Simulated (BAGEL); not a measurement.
**C3H4Se (SMILES [Se]=C1CC1): HF/cc-pVDZ (density fitting with qzvpp-jkfit)**

Aim: the energy change on altering one bond length of C3H4Se at HF/cc-pVDZ (density fitting with qzvpp-jkfit), from 2 runs. 

The results are computed with BAGEL 1.2.2.

6 further runs of the same task are left out: 6 that didn't finish.

## (1) Starting point

The species is C3H4Se (8 atoms), meant as a singlet with charge 0. As SMILES, `[Se]=C1CC1`. Geometry: relaxed at PBE0-D4/def2-TZVP.

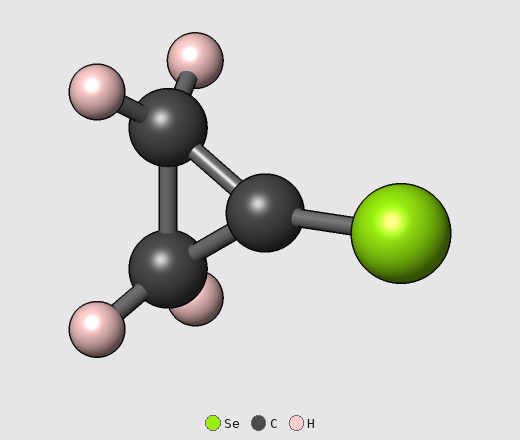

The structure, seen from a chosen angle (selenium green, carbon dark grey, hydrogen pink).

## (2) A single-point energy at HF/cc-pVDZ (density fitting with qzvpp-jkfit)

The input, hf.json:

```json
{ "bagel" : [

{
  "title" : "molecule",
  "basis" : "cc-pvdz.json",
  "df_basis" : "qzvpp-jkfit",
  "angstrom" : true,
  "geometry" : [
    { "atom" : "Se", "xyz" : [      -2.384600,       0.894600,      -0.390100 ] },
    { "atom" : "C", "xyz" : [      -0.779200,       0.290300,      -0.133000 ] },
    { "atom" : "C", "xyz" : [       0.570700,       0.525100,       0.361100 ] },
    { "atom" : "C", "xyz" : [       0.168100,      -0.808700,      -0.260700 ] },
    { "atom" : "H", "xyz" : [       0.720000,       0.571300,       1.435600 ] },
    { "atom" : "H", "xyz" : [       1.214500,       1.188900,      -0.208100 ] },
    { "atom" : "H", "xyz" : [       0.538200,      -1.050900,      -1.252400 ] },
    { "atom" : "H", "xyz" : [       0.044500,      -1.667700,       0.391900 ] }
  ]
},

{
  "title" : "hf",
  "charge" : 0
},

{
  "title" : "print",
  "file" : "orbitals.molden",
  "orbitals" : true
}

]}
```

The basis set cc-pVDZ is read from a file made from the Basis Set Exchange's data (not shown).

Command:

```console
BAGEL_NUM_THREADS=1 BAGEL hf.json > hf.out
```

The program printed:

```text
* using 1 threads per process

  ===============================================================
  ===============================================================

  *** Geometry ***

  { "atom" : "Se", "xyz" : [     -4.506241,      1.690549,     -0.737182 ] },
  { "atom" : "C", "xyz" : [     -1.472475,      0.548587,     -0.251334 ] },
  { "atom" : "C", "xyz" : [      1.078467,      0.992295,      0.682380 ] },
  { "atom" : "C", "xyz" : [      0.317663,     -1.528222,     -0.492652 ] },
  { "atom" : "H", "xyz" : [      1.360603,      1.079601,      2.712891 ] },
  { "atom" : "H", "xyz" : [      2.295072,      2.246695,     -0.393252 ] },
  { "atom" : "H", "xyz" : [      1.017051,     -1.985913,     -2.366693 ] },
  { "atom" : "H", "xyz" : [      0.084093,     -3.151496,      0.740584 ] },

  Number of auxiliary basis functions:      563

  Since a DF basis is specified, we compute 2- and 3-index integrals:
    o Being stored without compression. Storage requirement is 0.036 GB

  Number of basis functions:       89
  Number of electrons      :       56

    * METHOD: MOLECULE                             0.35

  *** RHF ***

  === Nuclear Repulsion ===
   215.5382727344

      * DIIS with orbital gradients will be used.

  === RHF iteration (cc-pvdz.json) ===
      0      -2515.54395029          0.01343008           0.11
      1      -2515.63694810          0.00764610           0.10
      2      -2515.66665154          0.00214139           0.10
      3      -2515.66942843          0.00078797           0.10
      4      -2515.66983873          0.00015108           0.10
      5      -2515.66986215          0.00003715           0.10
      6      -2515.66986435          0.00001060           0.10
      7      -2515.66986462          0.00000476           0.10
      8      -2515.66986469          0.00000151           0.10
      9      -2515.66986470          0.00000048           0.10
     10      -2515.66986470          0.00000027           0.10
     11      -2515.66986470          0.00000007           0.10
     12      -2515.66986470          0.00000002           0.10
     13      -2515.66986470          0.00000000           0.10
    * SCF iteration converged.

    * Permanent dipole moment:
           (   -1.050940,     0.395487,    -0.168012) a.u.

    * METHOD: HF                                   1.65

    * METHOD: PRINT                                0.02

  ===============================================================
```

Wall time 2.1 s (1 thread of Arm Neoverse V1, shared host); peak memory 0.15 GiB.

## (3) The distorted shape at the same level

The input, calc.json:

```json
{ "bagel": [

{
  "title": "molecule",
  "basis": "cc-pvdz.json",
  "df_basis": "qzvpp-jkfit",
  "angstrom": true,
  "geometry": [
    { "atom": "Se", "xyz": [   -2.236285,    1.925365,   -1.173193 ] },
    { "atom": "C", "xyz": [   -0.630885,    1.321065,   -0.916093 ] },
    { "atom": "C", "xyz": [    0.719015,    1.555865,   -0.421993 ] },
    { "atom": "C", "xyz": [    0.316415,    0.222065,   -1.043793 ] },
    { "atom": "H", "xyz": [    0.868315,    1.602065,    0.652507 ] },
    { "atom": "H", "xyz": [    1.362815,    2.219665,   -0.991193 ] },
    { "atom": "H", "xyz": [    0.686515,   -0.020135,   -2.035493 ] },
    { "atom": "H", "xyz": [    0.044500,   -1.667700,    0.391900 ] }
  ]
},
{
  "title": "hf"
},
{
  "title": "print",
  "file": "orbitals.molden",
  "orbitals": true
}

]}
```

The basis set cc-pVDZ is read from a file made from the Basis Set Exchange's data (not shown).

Command:

```console
BAGEL_NUM_THREADS=1 BAGEL calc.json > calc.out
```

The program printed:

```text
* using 1 threads per process

  ===============================================================
  ===============================================================

  *** Geometry ***

  { "atom" : "Se", "xyz" : [     -4.225966,      3.638413,     -2.217013 ] },
  { "atom" : "C", "xyz" : [     -1.192200,      2.496451,     -1.731165 ] },
  { "atom" : "C", "xyz" : [      1.358741,      2.940159,     -0.797451 ] },
  { "atom" : "C", "xyz" : [      0.597938,      0.419642,     -1.972483 ] },
  { "atom" : "H", "xyz" : [      1.640878,      3.027464,      1.233060 ] },
  { "atom" : "H", "xyz" : [      2.575347,      4.194559,     -1.873083 ] },
  { "atom" : "H", "xyz" : [      1.297325,     -0.038050,     -3.846524 ] },
  { "atom" : "H", "xyz" : [      0.084093,     -3.151496,      0.740584 ] },

  Number of auxiliary basis functions:      563

  Since a DF basis is specified, we compute 2- and 3-index integrals:
    o Being stored without compression. Storage requirement is 0.036 GB

  Number of basis functions:       89
  Number of electrons      :       56

    * METHOD: MOLECULE                             0.37

  *** RHF ***

  === Nuclear Repulsion ===
   211.7557504637

      * DIIS with orbital gradients will be used.

  === RHF iteration (cc-pvdz.json) ===
      0      -2515.31263604          0.01357637           0.10
      1      -2515.39362074          0.01081765           0.10
      2      -2515.45607165          0.00218588           0.10
      3      -2515.46045203          0.00088506           0.10
      4      -2515.46121223          0.00028043           0.10
      5      -2515.46136177          0.00010378           0.10
      6      -2515.46138787          0.00006671           0.10
      7      -2515.46140174          0.00003233           0.10
      8      -2515.46140612          0.00002161           0.10
      9      -2515.46140872          0.00000991           0.10
     10      -2515.46140936          0.00000491           0.10
     11      -2515.46140945          0.00000296           0.10
     12      -2515.46140949          0.00000118           0.10
     13      -2515.46140950          0.00000050           0.10
     14      -2515.46140950          0.00000022           0.10
     15      -2515.46140950          0.00000013           0.10
     16      -2515.46140950          0.00000005           0.10
     17      -2515.46140950          0.00000002           0.10
     18      -2515.46140950          0.00000001           0.10
     19      -2515.46140950          0.00000001           0.10
    * SCF iteration converged.

    * Permanent dipole moment:
           (   -0.876720,    -0.331968,     0.141935) a.u.

    * METHOD: HF                                   2.23

    * METHOD: PRINT                                0.02

  ===============================================================
```

It took 2.8 s on 1 thread of Arm Neoverse V1, shared host; peak memory 0.15 GiB.

## (4) Results

Level: HF/cc-pVDZ (density fitting with qzvpp-jkfit).

| quantity | value |
| --- | --- |
| first shape: total energy | -2515.66986 Eh |
| first shape: dipole moment | 2.89 D |
| first shape: HOMO energy | -8.38 eV |
| first shape: LUMO energy | 1.39 eV |
| first shape: HOMO–LUMO gap | 9.77 eV |
| distorted shape: total energy | -2515.46141 Eh |
| distorted shape: dipole moment | 2.41 D |
| distorted shape: HOMO energy | -8.58 eV |
| distorted shape: LUMO energy | -1.09 eV |
| distorted shape: HOMO–LUMO gap | 7.50 eV |
| energy change with the C4–H8 bond stretched from 1.086 to 2.389 Å | 5.672 eV |

What this shows: One bond (distorted shape) is far stretched, which a spin-restricted single reference describes badly; a broken-symmetry solution may lie lower. With the C4–H8 bond stretched from 1.086 to 2.389 Å the energy rises by 5.67 eV (547 kJ/mol). The first shape isn't relaxed at this level, so the change isn't measured from a minimum. A restricted reference can't describe the breaking bond well at this length.
